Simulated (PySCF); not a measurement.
# NEVPT2(10,9)/STO-3G run of [SiH5]− (SMILES [H][Si-]([H])([H])([H])[H])

Aim: the vertical ionisation energy of [SiH5]− at NEVPT2(10,9)/STO-3G, from 2 runs. 

The results are computed with PySCF 2.14.0.

9 further runs of the same task are left out: 9 set aside as unsound or not needed.

### 1 The structure to begin with

The species is [SiH5]− (6 atoms), meant as a singlet with charge -1. As SMILES, `[H][Si-]([H])([H])([H])[H]`. Geometry: relaxed at GFN2-xTB.

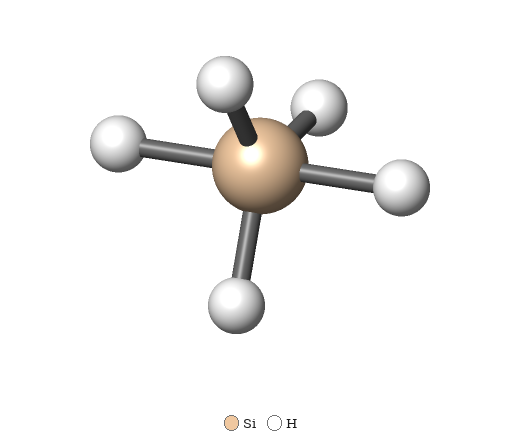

Viewed from a chosen angle; silicon light orange, hydrogen white.

### 2 The energy at NEVPT2(10,9)/STO-3G

input.xyz reads:

```xyz
6

Si    -0.000240     0.000230     0.001470
H     -0.019890    -0.007790     1.639910
H      0.021790     0.007860    -1.642440
H      1.490630     0.011850     0.019200
H     -0.757550     1.285100    -0.002620
H     -0.734730    -1.297250    -0.015520
```

run.py reads:

```python
import numpy
from pyscf import gto, scf, mp, mcscf, mrpt

mol = gto.Mole()
mol.atom = 'input.xyz'
mol.verbose = 4
mol.max_memory = 1860
mol.charge = -1
mol.spin = 0
mol.basis = 'sto-3g'
mol.build()

mf = scf.RHF(mol)
mf.conv_tol = 1e-10
mf.kernel()
if not mf.converged:
    mf = mf.newton().run(mf.mo_coeff, mf.mo_occ)

pt = mp.MP2(scf.addons.convert_to_uhf(mf)).run()
noons, natorbs = mcscf.addons.make_natural_orbitals(pt)
print('natural occupations', numpy.round(noons[:40], 4))
cas = mcscf.CASSCF(mf, 9, 10)
cas.fix_spin_(ss=0.0)
cas.natorb = True
cas.kernel(natorbs)
e_pt2 = mrpt.NEVPT(cas).kernel()
e_tot = cas.e_tot + e_pt2
print('E(%s) = %.9f' % ('NEVPT2', e_tot))
```

Command:

```
OMP_NUM_THREADS=1 python run.py
```

What it wrote:

```text
PySCF version 2.14.0

[INPUT] num. atoms = 6
[INPUT] num. electrons = 20
[INPUT] charge = -1
[INPUT] spin (= nelec alpha-beta = 2S) = 0
[INPUT] symmetry False subgroup None
[INPUT] Mole.unit = angstrom
[INPUT] Symbol           X                Y                Z      unit          X                Y                Z       unit  Magmom
[INPUT]  1 Si    -0.000240000000   0.000230000000   0.001470000000 AA   -0.000453534270   0.000434637009   0.002777897403 Bohr   0.0
[INPUT]  2 H     -0.019890000000  -0.007790000000   1.639910000000 AA   -0.037586652618  -0.014720966510   3.098980768935 Bohr   0.0
[INPUT]  3 H      0.021790000000   0.007860000000  -1.642440000000 AA    0.041177132254   0.014853247339  -3.103761776031 Bohr   0.0
[INPUT]  4 H      1.490630000000   0.011850000000   0.019200000000 AA    2.816882453060   0.022393254576   0.036282741592 Bohr   0.0
[INPUT]  5 H     -0.757550000000   1.285100000000  -0.002620000000 AA   -1.431562025664   2.428487042679  -0.004951082446 Bohr   0.0
[INPUT]  6 H     -0.734730000000  -1.297250000000  -0.015520000000 AA   -1.388438475502  -2.451447215092  -0.029328549453 Bohr   0.0

nuclear repulsion = 26.1397814709677
number of shells = 10
number of NR pGTOs = 42
number of NR cGTOs = 14
basis = sto-3g
ecp = {}

******** <class 'pyscf.scf.hf.RHF'> ********
method = RHF
initial guess = minao
damping factor = 0
level_shift factor = 0
DIIS = <class 'pyscf.scf.diis.CDIIS'>
diis_start_cycle = 1
diis_space = 8
diis_damp = 0
SCF conv_tol = 1e-10
SCF conv_tol_grad = None
SCF max_cycles = 50
direct_scf = True
direct_scf_tol = 1e-13
Set gradient conv threshold to 1e-05
Initial guess from minao.
init E= -287.727791547083
  HOMO = -0.107584299961203  LUMO = 0.378113045695801  gap/eV = 13.21650
cycle= 1 E= -288.196248381856  delta_E= -0.468  |g|= 0.106  |ddm|= 2.43
  HOMO = 0.0951813659705293  LUMO = 0.790373104877761  gap/eV = 18.91713
cycle= 2 E= -288.202349725018  delta_E= -0.0061  |g|= 0.0198  |ddm|= 0.26
  HOMO = 0.0868935056630697  LUMO = 0.789930829188932  gap/eV = 19.13062
cycle= 3 E= -288.202563992842  delta_E= -0.000214  |g|= 0.00213  |ddm|= 0.0517
  HOMO = 0.0874582031146267  LUMO = 0.79115471311073  gap/eV = 19.14856
cycle= 4 E= -288.202566088291  delta_E= -2.1e-06  |g|= 0.000289  |ddm|= 0.00426
  HOMO = 0.0875250125443729  LUMO = 0.79116674741651  gap/eV = 19.14707
cycle= 5 E= -288.20256613714  delta_E= -4.88e-08  |g|= 1.85e-05  |ddm|= 0.000662
  HOMO = 0.0875225920941992  LUMO = 0.791163776248891  gap/eV = 19.14705
cycle= 6 E= -288.202566137319  delta_E= -1.79e-10  |g|= 1.84e-06  |ddm|= 3.87e-05
  HOMO = 0.087522402078747  LUMO = 0.791163460214467  gap/eV = 19.14705
cycle= 7 E= -288.202566137322  delta_E= -3.35e-12  |g|= 1.42e-07  |ddm|= 7.42e-06
  HOMO = 0.0875223634068346  LUMO = 0.791163526547008  gap/eV = 19.14705
Extra cycle  E= -288.202566137322  delta_E= -1.14e-13  |g|= 3.74e-08  |ddm|= 4.68e-07
converged SCF energy = -288.202566137322

******** <class 'pyscf.mp.ump2.UMP2'> ********
nocc = (np.int64(10), np.int64(10)), nmo = (14, 14)
E(UMP2) = -288.258250259706  E_corr = -0.0556841223843557
E(SCS-UMP2) = -288.267316838539  E_corr = -0.0647507012170455
E_corr(same-spin) = -0.0023887449740554
E_corr(oppo-spin) = -0.0532953774103003
natural occupations [2.     1.9999 1.9998 1.9998 1.9998 1.9935 1.9909 1.9892 1.9892 1.9832
 0.0183 0.0147 0.0109 0.0109]

******** <class 'pyscf.mcscf.mc1step.CASSCF'> ********
CAS (5e+5e, 9o), ncore = 5, nvir = 0
max_cycle_macro = 50
max_cycle_micro = 4
conv_tol = 1e-07
conv_tol_grad = None
orbital rotation max_stepsize = 0.02
orbital rotation threshold for CI restart = 0.01
augmented hessian ah_max_cycle = 30
augmented hessian ah_conv_tol = 1e-12
augmented hessian ah_linear dependence = 1e-14
augmented hessian ah_level shift = 1e-08
augmented hessian ah_start_tol = 2.5
augmented hessian ah_start_cycle = 3
augmented hessian ah_grad_trust_region = 3
kf_trust_region = 3
kf_interval = 4
ci_response_space = 4
ci_grad_trust_region = 3
with_dep4 0
natorb = True
canonicalization = True
sorting_mo_energy = False
ao2mo_level = 2
internal_rotation = False
******** <class 'pyscf.fci.addons.SpinPenaltyFCISolver'> ********
max. cycles = 50
conv_tol = 1e-08
davidson only = True
linear dependence = 1e-12
level shift = 0.001
max iter space = 12
nroots = 1
pspace_size = 400
spin = None
CASCI E = -288.278934015112  S^2 = 0.0000000
Set conv_tol_grad to 0.000316228
macro iter   1 ( 10 JK    4 micro), CASSCF E = -288.278988226347  dE = -5.42112348e-05  S^2 = 0.0000000
               |grad[o]|=0.0195  |grad[c]|=0.000961  |ddm|=0.0013  |maxRot[o]|=0.00296
macro iter   2 (  3 JK    1 micro), CASSCF E = -288.279025922917  dE = -3.76965698e-05  S^2 = 0.0000000
               |grad[o]|=0.00178  |grad[c]|=0.000934  |ddm|=0.000261  |maxRot[o]|=0.0131
macro iter   3 (  3 JK    1 micro), CASSCF E = -288.279025931790  dE = -8.87297347e-09  S^2 = 0.0000000
               |grad[o]|=2.97e-05  |grad[c]|=2.6e-05  |ddm|=4.66e-06  |maxRot[o]|=0.000212
1-step CASSCF converged in   3 macro ( 16 JK   6 micro) steps
CASSCF canonicalization
Natural occ [1.98789963 1.98156192 1.9759409  1.97591801 1.96023501 0.04211298
 0.02903377 0.02365285 0.02364493]
Natural orbital (expansion on meta-Lowdin AOs) in CAS space
               #1        #2        #3        #4        #5
0 Si 1s         -0.00009  -0.00000   0.00000  -0.00000   0.00001
0 Si 2s          0.00339  -0.00002   0.00000  -0.00001  -0.00027
0 Si 3s         -0.72607  -0.00348   0.00047  -0.00039   0.05184
0 Si 2px         0.00002   0.00041   0.02467  -0.00085   0.00000
0 Si 2py        -0.00002   0.00015   0.00084   0.02465  -0.00001
0 Si 2pz         0.00021  -0.03260   0.00032   0.00011  -0.00005
0 Si 3px        -0.00035  -0.00813  -0.61762   0.02124  -0.00008
0 Si 3py         0.00031  -0.00306  -0.02119  -0.61757   0.00045
0 Si 3pz        -0.00280   0.64011  -0.00795  -0.00264   0.00139
1 H 1s          -0.32447   0.54306   0.00001  -0.00061  -0.55185
2 H 1s          -0.31893  -0.54237   0.00006  -0.00079  -0.55676
3 H 1s          -0.29805  -0.00283  -0.64110   0.01685   0.35749
4 H 1s          -0.29718  -0.00265   0.30653  -0.56356   0.35772
5 H 1s          -0.29777  -0.00288   0.33534   0.54741   0.35640
               #6        #7        #8        #9
0 Si 1s          0.00165   0.00002   0.00000   0.00000
0 Si 2s         -0.01129  -0.00014  -0.00002  -0.00001
0 Si 3s          0.68554   0.00741   0.00099   0.00033
0 Si 2px        -0.00000   0.00031   0.00445  -0.02371
0 Si 2py        -0.00003   0.00015   0.02371   0.00446
0 Si 2pz         0.00024  -0.02522   0.00020  -0.00026
0 Si 3px        -0.00003  -0.00947  -0.14485   0.77187
0 Si 3py         0.00117  -0.00460  -0.77198  -0.14491
0 Si 3pz        -0.00810   0.76705  -0.00642   0.00867
1 H 1s          -0.29418  -0.45681   0.00016  -0.00005
2 H 1s          -0.30326   0.44958  -0.00072  -0.00048
3 H 1s          -0.34209  -0.00317   0.09675  -0.49563
4 H 1s          -0.34298  -0.00247   0.37984   0.33198
5 H 1s          -0.34156  -0.00342  -0.47833   0.16340
<CAS-nat-orb|mo-hf>  6      6       -0.99290876
<CAS-nat-orb|mo-hf>  7      9        0.99937166
<CAS-nat-orb|mo-hf>  8      7        0.77485552
<CAS-nat-orb|mo-hf>  8      8        0.63162876
<CAS-nat-orb|mo-hf>  9      7       -0.63162773
<CAS-nat-orb|mo-hf>  9      8        0.77485597
<CAS-nat-orb|mo-hf>  10     10      -0.99313940
<CAS-nat-orb|mo-hf>  11     11       0.99990537
<CAS-nat-orb|mo-hf>  12     14       0.99993844
<CAS-nat-orb|mo-hf>  13     12      -0.98303180
<CAS-nat-orb|mo-hf>  14     13       0.98303332
CASSCF energy = -288.279025931790
CASCI E = -288.279025931790  E(CI) = -15.3709452473337  S^2 = 0.0000000

******** <class 'pyscf.mrpt.nevpt2.NEVPT'> ********
NEVPT2 (5e+5e, 9o), ncore = 5, nvir = 0
root = 0
Natural occ [1.98789963 1.98156192 1.9759409  1.97591801 1.96023501 0.04211298
 0.02903377 0.02365285 0.02364493]
Natural orbital (expansion on meta-Lowdin AOs) in CAS space
               #1        #2        #3        #4        #5
0 Si 1s         -0.00009  -0.00000   0.00000  -0.00000   0.00001
0 Si 2s          0.00339  -0.00002   0.00000  -0.00001  -0.00027
0 Si 3s         -0.72607  -0.00348   0.00047  -0.00039   0.05184
0 Si 2px         0.00002   0.00041   0.02467  -0.00085   0.00000
0 Si 2py        -0.00002   0.00015   0.00084   0.02465  -0.00001
0 Si 2pz         0.00021  -0.03260   0.00032   0.00011  -0.00005
0 Si 3px        -0.00035  -0.00813  -0.61762   0.02124  -0.00008
0 Si 3py         0.00031  -0.00306  -0.02119  -0.61757   0.00045
0 Si 3pz        -0.00280   0.64011  -0.00795  -0.00264   0.00139
1 H 1s          -0.32447   0.54306   0.00001  -0.00061  -0.55185
2 H 1s          -0.31893  -0.54237   0.00006  -0.00079  -0.55676
3 H 1s          -0.29805  -0.00283  -0.64110   0.01685   0.35749
4 H 1s          -0.29718  -0.00265   0.30653  -0.56356   0.35772
5 H 1s          -0.29777  -0.00288   0.33534   0.54741   0.35640
               #6        #7        #8        #9
0 Si 1s          0.00165   0.00002   0.00000   0.00000
0 Si 2s         -0.01129  -0.00014  -0.00002  -0.00001
0 Si 3s          0.68554   0.00741   0.00099   0.00033
0 Si 2px        -0.00000   0.00031   0.00445  -0.02371
0 Si 2py        -0.00003   0.00015   0.02371   0.00446
0 Si 2pz         0.00024  -0.02522   0.00020  -0.00026
0 Si 3px        -0.00003  -0.00947  -0.14485   0.77187
0 Si 3py         0.00117  -0.00460  -0.77198  -0.14491
0 Si 3pz        -0.00810   0.76705  -0.00642   0.00867
1 H 1s          -0.29418  -0.45681   0.00016  -0.00005
2 H 1s          -0.30326   0.44958  -0.00072  -0.00048
3 H 1s          -0.34209  -0.00317   0.09675  -0.49563
4 H 1s          -0.34298  -0.00247   0.37984   0.33198
5 H 1s          -0.34156  -0.00342  -0.47833   0.16340
<CAS-nat-orb|mo-hf>  6      6       -0.99290876
<CAS-nat-orb|mo-hf>  7      9        0.99937166
<CAS-nat-orb|mo-hf>  8      7        0.77485552
<CAS-nat-orb|mo-hf>  8      8        0.63162876
<CAS-nat-orb|mo-hf>  9      7       -0.63162773
<CAS-nat-orb|mo-hf>  9      8        0.77485597
<CAS-nat-orb|mo-hf>  10     10      -0.99313940
<CAS-nat-orb|mo-hf>  11     11       0.99990537
<CAS-nat-orb|mo-hf>  12     14       0.99993844
<CAS-nat-orb|mo-hf>  13     12      -0.98303180
<CAS-nat-orb|mo-hf>  14     13       0.98303332
Sr    (-1)',   E = -0.00000000000000
Si    (+1)',   E = -0.00065077236946
Sijrs (0)  ,   E = 0.00000000000000
Sijr  (+1) ,   E = -0.00000000000000
Srsi  (-1) ,   E = -0.00000000000000
Srs   (-2) ,   E = 0.00000000000000
Sij   (+2) ,   E = -0.00257302545164
Sir   (0)' ,   E = -0.00000000000000
Nevpt2 Energy = -0.003223797821093
E(NEVPT2) = -288.282249730
```

It took 5.7 s on 1 thread of Arm Neoverse V2, shared host; peak memory 0.14 GiB.

[end of part 1 of 2]
